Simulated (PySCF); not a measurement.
C3H13BOSi3 (SMILES [SiH3][SiH2]O[SiH2]BC1CC1)

```yaml
atoms:
  - { symbol: Si, position_ang: [2.3166, 1.3329, 0.5159] }
  - { symbol: Si, position_ang: [2.2862, -0.8707, 1.1827] }
  - { symbol: O, position_ang: [1.4141, -1.7503, 0.1445] }
  - { symbol: Si, position_ang: [0.2994, -2.1132, -0.9998] }
  - { symbol: B, position_ang: [-1.2316, -0.8977, -0.8845] }
  - { symbol: C, position_ang: [-1.3402, 0.1594, 0.2250] }
  - { symbol: C, position_ang: [-1.8583, 1.5569, -0.1128] }
  - { symbol: C, position_ang: [-2.6930, 0.6632, 0.7152] }
  - { symbol: H, position_ang: [1.6745, 1.5884, -0.7822] }
  - { symbol: H, position_ang: [1.6276, 2.2263, 1.4614] }
  - { symbol: H, position_ang: [3.6758, 1.8763, 0.4064] }
  - { symbol: H, position_ang: [1.6476, -1.0810, 2.4923] }
  - { symbol: H, position_ang: [3.5980, -1.5276, 1.2072] }
  - { symbol: H, position_ang: [0.0446, -3.5415, -0.7396] }
  - { symbol: H, position_ang: [1.0806, -2.0602, -2.2523] }
  - { symbol: H, position_ang: [-2.0997, -0.9433, -1.6765] }
  - { symbol: H, position_ang: [-0.5759, 0.1721, 0.9983] }
  - { symbol: H, position_ang: [-1.3498, 2.3878, 0.3524] }
  - { symbol: H, position_ang: [-2.1598, 1.7438, -1.1322] }
  - { symbol: H, position_ang: [-2.7882, 0.8645, 1.7717] }
  - { symbol: H, position_ang: [-3.5776, 0.2308, 0.2723] }
```

Geometry: GFN2-xTB.

These are results of PBE0/pcSseg-1, SCF density, gas phase, non-relativistic (PySCF 2.14.0), not measurements.

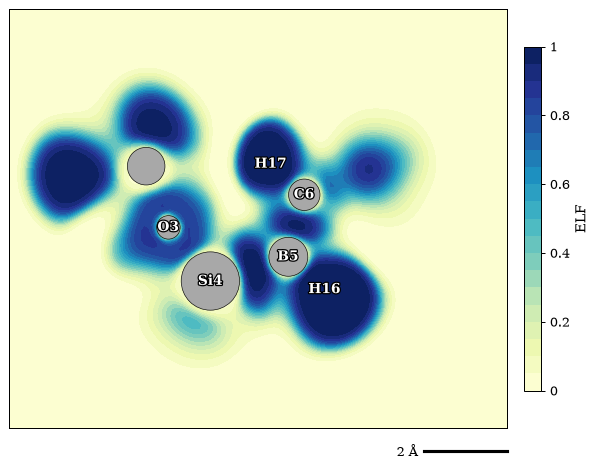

Figure 1. ELF on the plane of atoms Si4, B5 and H16. Grey discs cover the atomic cores.

Read the bonding off the picture.

Answer. Atoms in the plane: O, Si, B, C and H. C–B (1.54 Å): the ELF peaks at about 0.95 between the atoms; a shared electron pair. Si–O (1.64 Å): the ELF peaks at about 0.85 between the atoms: a shared but strongly polarised pair. Si–B (1.96 Å): the ELF peaks at about 1 between the atoms; a shared electron pair. C–H (1.09 Å): the ELF climbs to about 1 towards the hydrogen, as it does in any bond to H; a covalent bond by its length. The ELF also peaks beside O3, away from the bonds: lone-pair regions.

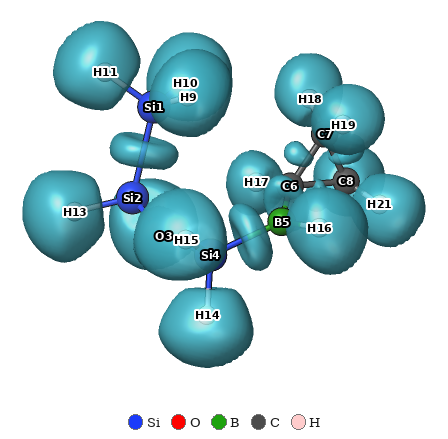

Figure 2. Isosurface of the electron localisation function at 0.8 (cyan), seen at a tilt. Only the valence region is drawn (cores and ρ < 0.01 e/Å³ removed).

What do the ELF domains correspond to?

Answer. The ELF exceeds this value in one region between bonded B–C atoms (shared pairs), one region between bonded B–Si atoms (shared pairs), three regions between bonded C–C atoms (shared pairs), one region between bonded Si–Si atoms (shared pairs), 13 regions around hydrogen nuclei and one region wrapped around O (its lone pairs, merged into a ring or cap).


C–C (1.48 Å): the ELF peaks at about 0.90 between the atoms, as expected for a shared electron pair.

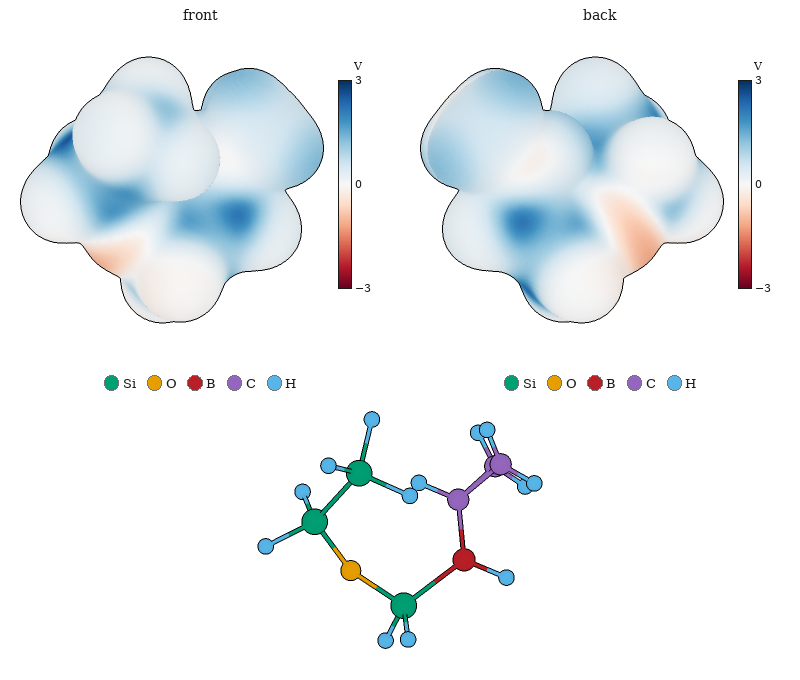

Figure 3. The electrostatic potential painted on the density surface at 0.004 e/bohr³, seen from the front and from behind; the colour scale runs from red (negative) to blue (positive). The bare structure is drawn below in the same view.

Describe the electrostatic potential map.

Answer. The most negative region (about −1.0 V) lies over O3, the most positive (about +2.3 V) over Si2 and Si4. O3 is a likely acceptor of a hydrogen bond.

What dipole moment does the calculation give?

Answer. Its dipole moment is 2.06 D.

Run time: the PBE0/pcSseg-1 NMR shielding run behind this (21 atoms in its input) needed 1.9 min of wall time on one thread of Arm Neoverse V1, with a peak memory of 1.1 GiB. The host was shared with other jobs, which can slow a run.
